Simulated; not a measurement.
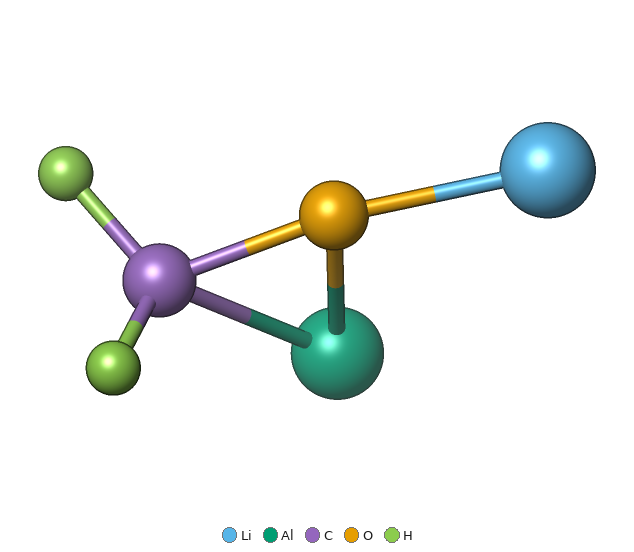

Computed geometry: PBE0-D4/def2-TZVP optimisation. No frequency run is at hand to confirm it as a minimum. Level of theory: RKS PBE0-D4/def2-TZVPP.

Predict the main results.

The species is CH2AlLiO.
- HOMO energy (Kohn–Sham orbital): −5.06 eV
- LUMO energy (Kohn–Sham orbital): −1.31 eV
- HOMO–LUMO gap: 3.75 eV

Time and hardware: the PBE0-D4/def2-TZVPP run behind this (6 atoms in its input) needed 1.9 s on 2 threads of Arm Neoverse V1. The host was shared with other jobs. The program was a development build.
